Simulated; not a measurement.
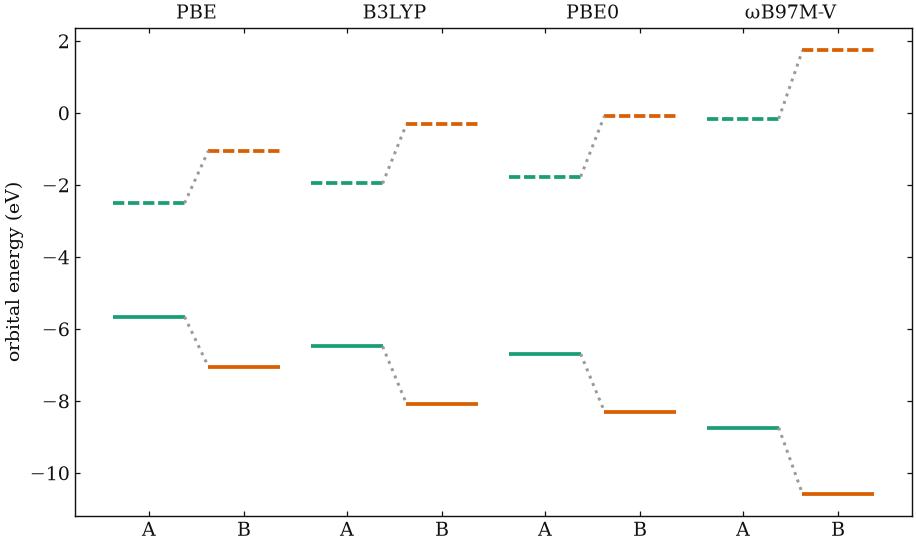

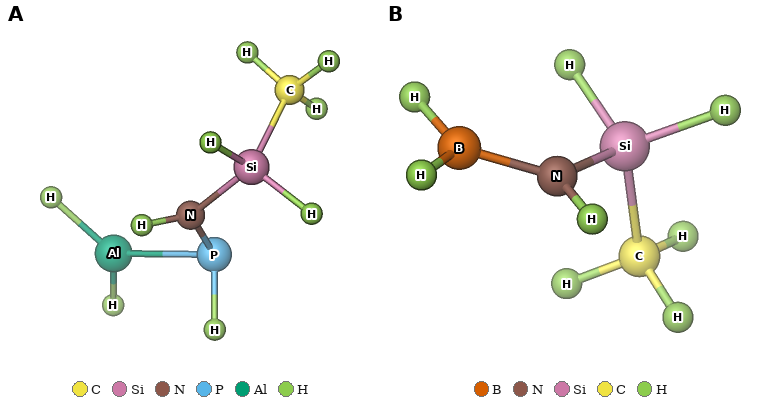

One change: A, CH₉AlNPSi (SMILES C[SiH2]N[PH][AlH2]), becomes B, CH₈BNSi (SMILES BN[SiH2]C). AlPH₃ (bound through P) on N is replaced by BH₂. HOMO (solid) and LUMO (dashed) computed in def2-TZVPP at PBE0-D4/def2-TZVP geometries, both minima by their frequencies, gas phase. Empty levels above zero depend strongly on the basis.

What does the change do to HOMO and LUMO?

PBE: the HOMO falls by 1.38 eV, the LUMO rises by 1.45 eV, and the separation goes from 3.16 to 5.99 eV. B3LYP: the HOMO falls by 1.59 eV, the LUMO rises by 1.64 eV, and the separation goes from 4.53 to 7.76 eV. PBE0: the HOMO falls by 1.60 eV, the LUMO rises by 1.69 eV, and the separation goes from 4.92 to 8.22 eV. ωB97M-V: the HOMO falls by 1.84 eV, the LUMO rises by 1.90 eV, and the separation goes from 8.58 to 12.32 eV.

Do the functionals agree on the effect?

They agree on the direction for both levels; the HOMO shift lies between −1.84 and −1.38 eV and the LUMO shift between 1.45 and 1.90 eV, while the separations themselves differ by up to 6.3 eV between functionals.

Known limits of this run: one conformer of each flexible molecule.
